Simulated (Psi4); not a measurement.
**quartet CH4NO at 3 levels**

Aim: a comparison of 3 runs (UM06-L/aug-cc-pVDZ, UPBE0/aug-cc-pVDZ, UTPSS/aug-cc-pVDZ) of quartet CH4NO. 

The calculation is run with Psi4 1.11.

1 further run of the same task is left out (set aside as unsound or not needed).

## (1) The molecule

CH4NO has 7 atoms, charge 0, and is taken as a quartet. As SMILES of the parent species, `CN[O]`. Geometry: relaxed at GFN2-xTB. That shape belongs to the parent species and isn't relaxed for this state.

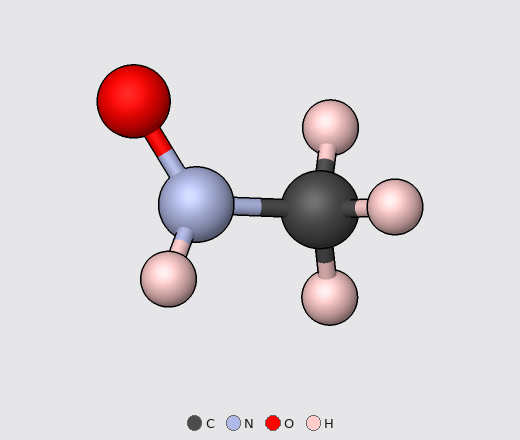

The structure, seen from a chosen angle (carbon dark grey, nitrogen light blue, oxygen red, hydrogen pink).

## (2) Energy and forces at UM06-L/aug-cc-pVDZ (run 1)

File input.inp:

```
memory 1600 mb

molecule {
  0 4
  C      0.325120     0.313760    -0.429440
  N     -0.331860    -0.473290     0.571570
  O     -1.506630    -0.939540     0.409460
  H      0.223300     1.385940    -0.226040
  H     -0.134590     0.093780    -1.391340
  H      1.386710     0.063100    -0.455700
  H      0.037950    -0.443760     1.521490
  symmetry c1
  no_reorient
  no_com
}

set basis aug-cc-pVDZ
set reference uks
set puream true
set e_convergence 1e-09
set d_convergence 1e-08
set scf_type pk
set dft_radial_points 99
set dft_spherical_points 590
set maxiter 200

result, w = gradient("m06-l", return_wfn=True)
oeprop(w, "WIBERG_LOWDIN_INDICES", "DIPOLE", "MAYER_INDICES", title="M06-L")
print_variables()
```

Command:

```console
$ psi4 -i input.inp -o input.out -n 1
```

input.out:

```text
[...]
  Running in c1 symmetry.
[...]
  Nuclear repulsion =   76.794418465859195
[...]
  Multiplicity = 4
[...]
  Nalpha       = 14
  Nbeta        = 11
[...]
    Number of basis functions: 105
[...]
   @UKS iter   1:  -169.69579316155045    1.74065e-01   8.67290e-03 DIIS/ADIIS
[...]
   @UKS iter  17:  -170.16385294174410   -5.65592e-12   5.99605e-09 DIIS
[...]
   @S^2 Observed:                3.758424284E+00
[...]
  @UKS Final Energy:  -170.16385294174410
   => Energetics <=
    Nuclear Repulsion Energy =             76.7944184658591951
    One-Electron Energy =                -380.2572306785808678
    Two-Electron Energy =                 155.4843034296721953
    DFT Exchange-Correlation Energy =     -22.1853441586945763
    Empirical Dispersion Energy =           0.0000000000000000
    VV10 Nonlocal Energy =                  0.0000000000000000
    Total Energy =                       -170.1638529417440964
[...]
  -Total Gradient:
     Atom            X                  Y                   Z
    ------   -----------------  -----------------  -----------------
       1       -0.004216210107    -0.014364644467     0.035456757401
       2        0.015186574454     0.005876584696     0.037045500650
       3        0.011948854972     0.003107712147     0.005826661940
       4        0.002101813792    -0.001582811070    -0.006996588297
       5        0.001785627262     0.001702970658     0.003296609740
       6       -0.002409315729     0.004247255030    -0.006833912688
       7       -0.024395859286     0.001008373218    -0.067812985727
[...]
```

It took 73 s on 1 thread of Intel Xeon 6975P-C (Granite Rapids), shared host; peak memory 0.69 GiB.

## (3) Energy and gradient at UPBE0/aug-cc-pVDZ (run 2)

File ch4no.xyz:

```xyz
7
CH4NO
C      0.325120     0.313760    -0.429440
N     -0.331860    -0.473290     0.571570
O     -1.506630    -0.939540     0.409460
H      0.223300     1.385940    -0.226040
H     -0.134590     0.093780    -1.391340
H      1.386710     0.063100    -0.455700
H      0.037950    -0.443760     1.521490
```

File run.py:

```python
import numpy as np
from ase.calculators.psi4 import Psi4
from ase.io import read

mol = read('ch4no.xyz')
calc = Psi4(atoms=mol, method='pbe0', basis='aug-cc-pVDZ', memory='1600MB', num_threads=1, charge=0, multiplicity=4, label='ch4no', reference='uks')
calc.psi4.set_options({'puream': True, 'e_convergence': 1e-09, 'd_convergence': 1e-08, 'scf_type': 'pk', 'dft_radial_points': 99, 'dft_spherical_points': 590, 'maxiter': 200})
mol.calc = calc

forces = mol.get_forces()
print(f'energy: {mol.get_potential_energy():.6f} eV')
print('forces / eV A^-1')
print(np.round(forces, 5))
```

Command:

```console
$ python run.py
```

ch4no.dat:

```text
[...]
  Running in c1 symmetry.
[...]
  Nuclear repulsion =   76.794418465859195
[...]
  Multiplicity = 4
[...]
  Nalpha       = 14
  Nbeta        = 11
[...]
    Number of basis functions: 105
[...]
   @UKS iter   1:  -169.66860844031035    6.09778e-02   7.40845e-03 DIIS/ADIIS
[...]
   @UKS iter  17:  -170.01320993350950   -8.58336e-12   3.71911e-09 DIIS
[...]
   @S^2 Observed:                3.756879202E+00
[...]
  @UKS Final Energy:  -170.01320993350950
   => Energetics <=
    Nuclear Repulsion Energy =             76.7944184658591951
    One-Electron Energy =                -380.0971051354832753
    Two-Electron Energy =                 149.9786025251721924
    DFT Exchange-Correlation Energy =     -16.6891257890575879
    Empirical Dispersion Energy =           0.0000000000000000
    VV10 Nonlocal Energy =                  0.0000000000000000
    Total Energy =                       -170.0132099335095006
[...]
  -Total Gradient:
     Atom            X                  Y                   Z
    ------   -----------------  -----------------  -----------------
       1        0.004455343710    -0.008520637440     0.030864737657
       2        0.018807498473     0.006853854445     0.037702707999
       3       -0.008743462735    -0.005522017817    -0.001480627031
       4        0.003335982587    -0.003124275335    -0.008448158472
       5        0.000622482821     0.001055487742     0.004665360042
       6       -0.004813499608     0.006204941503    -0.007261928190
       7       -0.013662912336     0.003051540901    -0.056042312282
[...]
```

On the terminal:

```text
energy: -4626.295085 eV
forces / eV A^-1
[[-0.2291   0.43815 -1.58713]
 [-0.96712 -0.35244 -1.93875]
 [ 0.44961  0.28395  0.07614]
 [-0.17154  0.16066  0.43442]
 [-0.03201 -0.05428 -0.2399 ]
 [ 0.24752 -0.31907  0.37342]
 [ 0.70258 -0.15692  2.88181]]
```

It took 40 s on 1 thread of Intel Xeon 6975P-C (Granite Rapids), shared host; peak memory 0.69 GiB.

## (4) The energy at UTPSS/aug-cc-pVDZ (run 3)

File job.dat:

```
memory 1.6 GB

molecule system {
  0 4
  C      0.325120     0.313760    -0.429440
  N     -0.331860    -0.473290     0.571570
  O     -1.506630    -0.939540     0.409460
  H      0.223300     1.385940    -0.226040
  H     -0.134590     0.093780    -1.391340
  H      1.386710     0.063100    -0.455700
  H      0.037950    -0.443760     1.521490
  symmetry c1
}

set globals {
  basis aug-cc-pVDZ
  reference uks
  puream true
  e_convergence 1e-09
  d_convergence 1e-08
  scf_type pk
  dft_radial_points 99
  dft_spherical_points 590
  maxiter 200
}

energy_value, wavefunction = energy("tpss", return_wfn=True)
print_variables()
```

Command:

```console
$ psi4 -i job.dat -o job.out -n 1
```

job.out:

```text
[...]
  Running in c1 symmetry.
[...]
  Nuclear repulsion =   76.794418465859195
[...]
  Multiplicity = 4
[...]
  Nalpha       = 14
  Nbeta        = 11
[...]
    Number of basis functions: 105
[...]
   @UKS iter   1:  -169.68201175015133    2.97279e-01   9.47749e-03 DIIS/ADIIS
[...]
   @UKS iter  15:  -170.23092250267223   -1.33582e-12   3.26517e-09 DIIS
[...]
   @S^2 Observed:                3.755021806E+00
[...]
  @UKS Final Energy:  -170.23092250267223
   => Energetics <=
    Nuclear Repulsion Energy =             76.7944184658591951
    One-Electron Energy =                -380.2147448620050909
    Two-Electron Energy =                 155.4201281182382672
    DFT Exchange-Correlation Energy =     -22.2307242247645576
    Empirical Dispersion Energy =           0.0000000000000000
    VV10 Nonlocal Energy =                  0.0000000000000000
    Total Energy =                       -170.2309225026722288
[...]
 Multipole Moments:
 ------------------------------------------------------------------------------------
     Multipole            Electronic (a.u.)      Nuclear  (a.u.)        Total (a.u.)
 ------------------------------------------------------------------------------------
 L = 1.  Multiply by 2.5417464519 to convert [e a0] to [Debye]
 Dipole X            :         -4.0389842            3.3131453           -0.7258389
 Dipole Y            :         -2.2852510            2.3951197            0.1098687
 Dipole Z            :         -0.9608040           -1.2376387           -2.1984427
 Magnitude           :                                                    2.3177713
[...]
```

Run time: 68 s. Hardware: 1 thread of Intel Xeon 6975P-C (Granite Rapids), shared host; peak memory 0.69 GiB.

## (5) All runs side by side

```tsv
run	level	properties	task	energy (Eh)	dipole moment (D)	HOMO energy (eV)	⟨S²⟩	wall time
1	UM06-L/aug-cc-pVDZ	(wiberg, dipole, mayer)	gradient	-170.163853	7.20	-1.47	3.758	73 s
2	UPBE0/aug-cc-pVDZ	–	gradient	-170.013210	5.98	-2.35	3.757	40 s
3	UTPSS/aug-cc-pVDZ	–	energy	-170.230923	5.89	-1.75	3.755	68 s
```

## (6) Summary of results

| quantity | value |
| --- | --- |
| run 3: total energy | -170.23092 Eh |
| run 3: dipole moment | 5.89 D |
| run 3: HOMO energy (highest over α and β) | -1.75 eV |
| run 3: ⟨S²⟩ | 3.755 |

The dipole moment (its size) runs from 5.89 D (UTPSS/aug-cc-pVDZ) to 7.20 D (UM06-L/aug-cc-pVDZ). Totals of different functionals can't be ranked against each other. All runs together took 3 min, the longest 73 s.
